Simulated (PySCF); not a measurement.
# C6H6HfN6 (charge +4): what the fields show

Input

```
mol = gto.M(atom='''
Hf     0.00000     0.00000    -0.00000
N     -0.00000     0.00000     2.23792
C     -0.00000     0.00000     3.40875
H     -0.00000     0.00000     4.52179
N      0.00000    -0.00000    -2.23792
C      0.00000    -0.00000    -3.40875
H      0.00000    -0.00000    -4.52179
N      2.23792    -0.00000    -0.00000
C      3.40875    -0.00000    -0.00000
H      4.52179    -0.00000    -0.00000
N      0.00000     2.23792    -0.00000
C      0.00000     3.40875    -0.00000
H      0.00000     4.52179    -0.00000
N     -2.23792     0.00000     0.00000
C     -3.40875     0.00000     0.00000
H     -4.52179     0.00000     0.00000
N     -0.00000    -2.23792     0.00000
C     -0.00000    -3.40875     0.00000
H     -0.00000    -4.52179     0.00000''',
    basis={'Hf': 'def2-SVP', 'N': 'def2-SVP', 'C': 'def2-SVP', 'H': 'def2-SVP'},
    ecp={'Hf': 'def2-SVP'},
    charge=4, spin=0)
mf = dft.RKS(mol, xc='B88,P86')
mf.grids.atom_grid = (75, 302)  # f atoms: at least (60, 302), unpruned
mf = mf.density_fit()  # Hf def2-universal-JKFIT, N def2-universal-JKFIT, C def2-universal-JKFIT, H def2-universal-JKFIT
mf.conv_tol = 1e-09; mf.max_cycle = 55
mf.kernel(dm0)
```

Launched as:

```sh
OMP_NUM_THREADS=4 python run.py
```

Core potentials replace the inner electrons of Hf.

The calculation used RKS BP86, Hf def2-SVP with ECP60, N def2-SVP, C def2-SVP, H def2-SVP; non-relativistic Hamiltonian with scalar-relativistic core potentials where named; density fitting (PySCF).

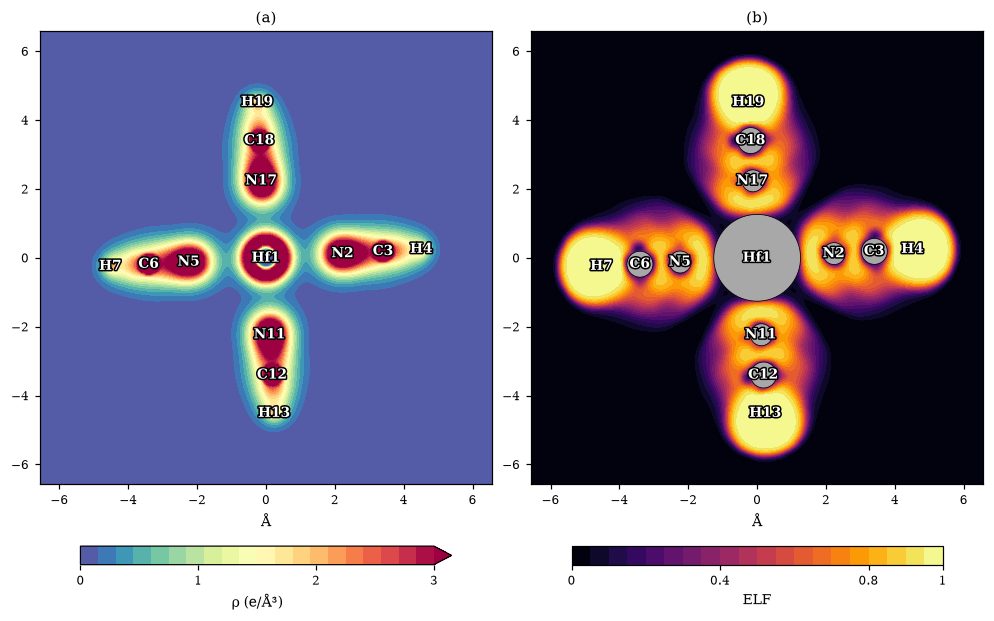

Figure 1. (a) electron density; (b) electron localisation function on the plane of atoms N5, Hf1 and N11. Grey discs cover the atomic cores in the ELF map.

Q: What do the fields say about this system?

A: Atoms in the plane: Hf, N, C and H. C–N (1.17 Å): ρ at the midpoint is about 3.4 e/Å³; the ELF peaks at about 0.85 between the atoms; a multiple bond. Hf–N (2.24 Å): ρ at the midpoint is about 0.48 e/Å³; the ELF peaks at about 0.95 in the valence shell of N, 0.7 Å from its nucleus, and is about 0.20 at the midpoint. C–H (1.11 Å): the density is about 2.1 e/Å³ at the midpoint; the ELF climbs to about 1 towards the hydrogen, as it does in any bond to H; a covalent bond by its length.

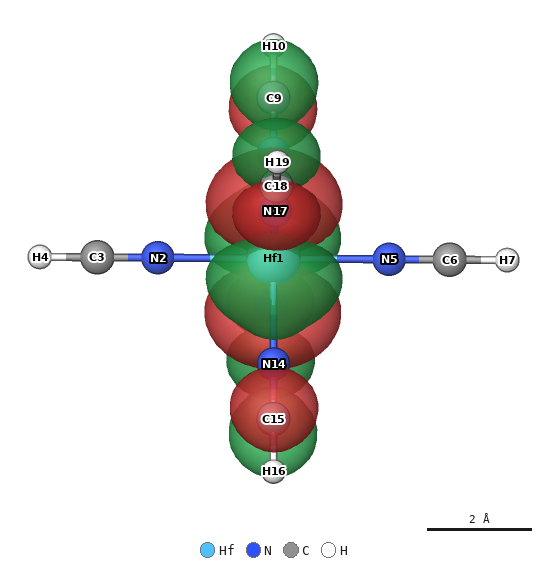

Figure 2. The LUMO at ±0.06 Å⁻³ᐟ² (green and red are the two phases), seen at a tilt.

Q: Describe this orbital and give its energy.

A: Its weight (Hirshfeld) is mainly on Hf1 (about 55 %); it is gerade (even under inversion). It is one of a degenerate set, so its orientation is arbitrary. Its energy is −19.87 eV.

Time and hardware: the PySCF run behind this (19 atoms in its input) took 18 s (wall time) on 4 threads of Intel Xeon 6975P-C (Granite Rapids). The host was shared with other jobs, which can slow a run.
